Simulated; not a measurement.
**BFH$_{4}$OSi: density, localisation and related maps**

Input

```
crystal:
  periodic: [false, false, false]
  atoms:
    - { symbol: O, position_ang: [1.6475, 0.9691, -0.3012] }
    - { symbol: B, position_ang: [0.8567, -0.2136, -0.0209] }
    - { symbol: F, position_ang: [1.5181, -1.4772, 0.007] }
    - { symbol: Si, position_ang: [-0.9723, -0.1235, 0.3263] }
    - { symbol: H, position_ang: [1.5571, 1.0957, -1.3162] }
    - { symbol: H, position_ang: [-1.2949, 0.7411, 1.4955] }
    - { symbol: H, position_ang: [-1.7089, 0.4231, -0.8404] }
    - { symbol: H, position_ang: [-1.5112, -1.4719, 0.5942] }
basis:
  gaussian: { orbitals: def2-SVP }
hamiltonian:
  xc: pbe0
relax:
  f_tol: 0.02
  max_steps: 50
output:
  orbitals: {}
```

Run with:

```sh
dft run input.yaml --threads 1 --pin off --max-ram 2048MiB --backend cpu --events-out ev --progress --plain --runs-dir out
```

The fields are those of the relaxed geometry.

The calculation used an electronic-structure code, RKS PBE0/def2-SVP.

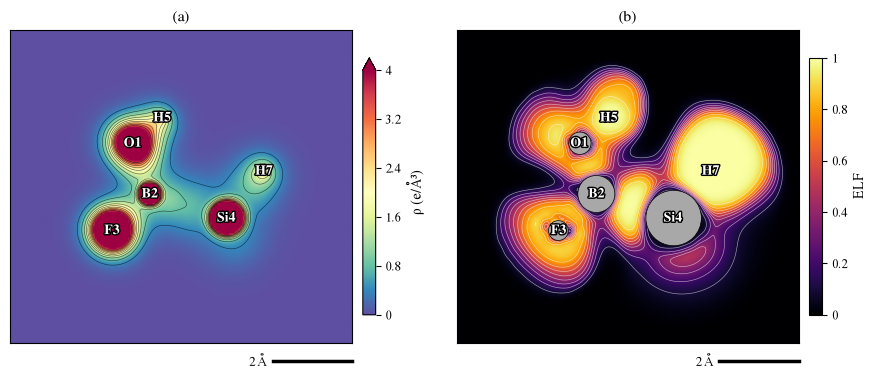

Figure 1. (a) total electron density; (b) electron localisation function on the plane of atoms O1, B2 and F3. Grey discs cover the atomic cores in the ELF map.

What does the map show?

Answer. The section cuts through O, B, F, Si and H sites.
B–F (1.33 Å): ρ is about 2.1 e/Å³ halfway; the ELF peaks at about 0.85 between the atoms: a polar covalent bond.
B–O (1.35 Å): ρ at the midpoint is about 2.2 e/Å³; the ELF peaks at about 0.90 between the atoms, as expected for a shared but strongly polarised pair.
Si–B (2.04 Å): ρ at the midpoint is about 0.79 e/Å³; the ELF peaks at about 1 between the atoms; localised, covalent bonding.
O–H (0.96 Å): ρ at the midpoint is about 3.7 e/Å³; the ELF climbs to about 1 towards the hydrogen, as it does in any bond to H (an ordinary covalent bond to hydrogen).
Si–H (1.50 Å): ρ is about 0.74 e/Å³ halfway; the ELF climbs to about 1 towards the hydrogen.
The ELF also peaks beside F3 and O1, away from the bonds: lone-pair regions.

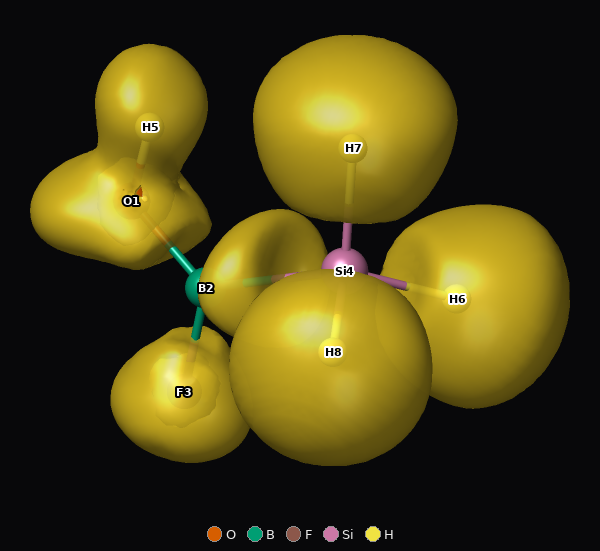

Figure 2. Isosurface of the electron localisation function at 0.75 (yellow), seen at an oblique angle. Only the valence region is drawn (cores and ρ < 0.01 e/Å³ removed).

Describe the localisation domains.

Answer. The surface consists of one region between bonded B–Si atoms (shared pairs), three regions around hydrogen nuclei, one region on F in which the atom's valence shell and bonds are merged and one joined region spread over several atoms (H, O), in which their bonds and any lone pairs are merged.

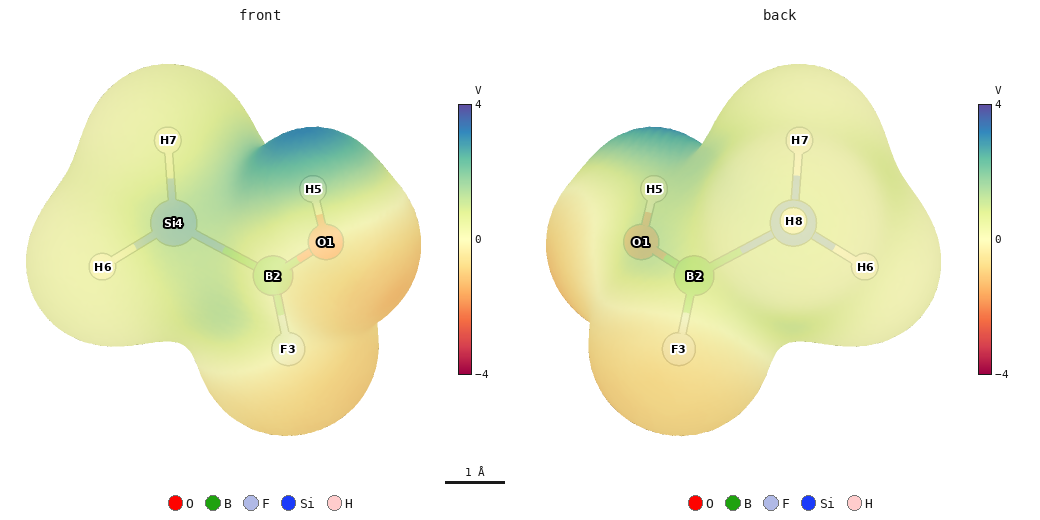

Figure 3. The electrostatic potential painted on the density surface at 0.002 e/bohr³, seen from the front and from behind; the colour scale runs from red (negative) to blue (positive).

Which sites attract a positive test charge, and which a negative one?

Answer. A positive charge is drawn to the negative regions and a negative charge to the positive ones. The most negative region (about −1.2 V) lies over O1, the most positive (about +3.0 V) over H5. O1 is a likely acceptor of a hydrogen bond.

Run time: the PBE0/def2-SVP relaxation behind this (8 atoms in its input) needed 58 s of wall time on one thread of Arm Neoverse V1, with a peak memory of 0.15 GiB. The host was shared, so the time is rough. The program was a development build.
